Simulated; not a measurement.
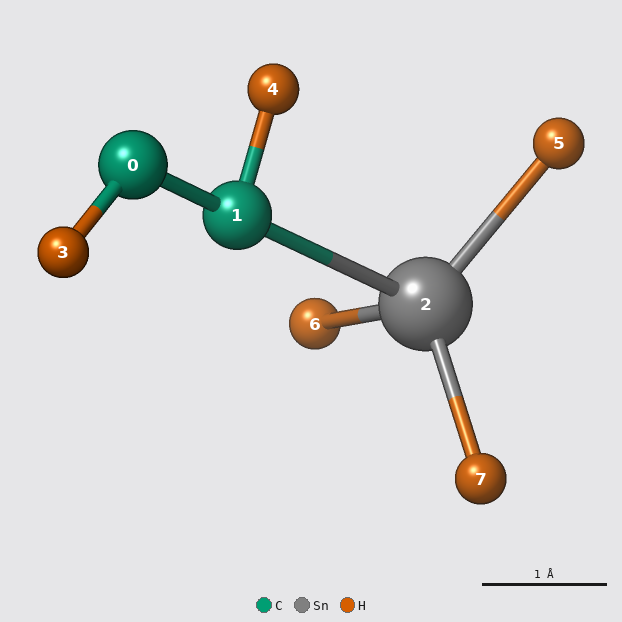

The picture shows the input geometry. Atoms are numbered from 0, in the order of the input.

Input file:

```yaml
crystal:
  periodic: [false, false, false]
  atoms:
    - {symbol: C, position_ang: [-0.858270, 1.046617, -1.282899]}
    - {symbol: C, position_ang: [-0.253338, 0.330002, -0.431222]}
    - {symbol: Sn, position_ang: [0.762841, -0.915489, 1.102998]}
    - {symbol: H, position_ang: [-1.668878, 0.634885, -1.895572]}
    - {symbol: H, position_ang: [0.171639, 1.240962, -0.094850]}
    - {symbol: H, position_ang: [1.078788, 0.304064, 2.229160]}
    - {symbol: H, position_ang: [2.062291, -1.561260, 0.248906]}
    - {symbol: H, position_ang: [-0.534994, -1.937303, 1.461855]}
basis:
  gaussian: {orbitals: def2-SVP}
total_charge: 1
hamiltonian: {xc: pbe, dispersion: d4}
relax: {f_tol: 0.03, max_steps: 250}
```

It was started with:

```sh
dft run in.yaml --threads 2 --pin off --events-out ev --progress --plain --max-ram 4352MiB
```

Output (its end):

```
897 factors; their error is unknown
mean field -7971.61932291 eV, -292.9516067595 hartree, gradient 1.0e-5 eV, S^2 0.000000; 1 other end points of the search recorded, 0 dependent functions left out
the calculation of the forces begins
reference -7971.61936060 eV, -292.9516081443 hartree; 19, 19 occupied and 60, 60 virtual orbitals, 897 factors
Total energy: -7971.73823417 eV, -292.9559766674 hartree
Atom 0 at    -0.703747     0.375161    -0.927070 Å, force     0.002608     0.010266     0.001783 eV/Å
Atom 1 at    -0.131132     1.270305    -0.301134 Å, force    -0.000567    -0.004704     0.000975 eV/Å
Atom 2 at     0.570628    -0.973878     0.877482 Å, force    -0.001066    -0.004349    -0.000800 eV/Å
Atom 3 at    -1.264375    -0.310975    -1.564179 Å, force     0.001389    -0.004182    -0.000865 eV/Å
Atom 4 at     0.335738     2.124604     0.190479 Å, force    -0.002899     0.004434    -0.003156 eV/Å
Atom 5 at     1.069030     0.091243     2.118109 Å, force     0.001187    -0.000928     0.000639 eV/Å
Atom 6 at     1.751808    -1.577105    -0.197382 Å, force    -0.001052    -0.000545    -0.000142 eV/Å
Atom 7 at    -0.867869    -1.856877     1.142071 Å, force     0.000399     0.000008     0.001567 eV/Å
Dipole moment:    -0.168904     0.317695    -0.260382 e Å
```

The run behind this (8 atoms in its input) needed 14 s (wall time) on 2 threads of Arm Neoverse V2. The host was shared with other jobs. The program was a development build.
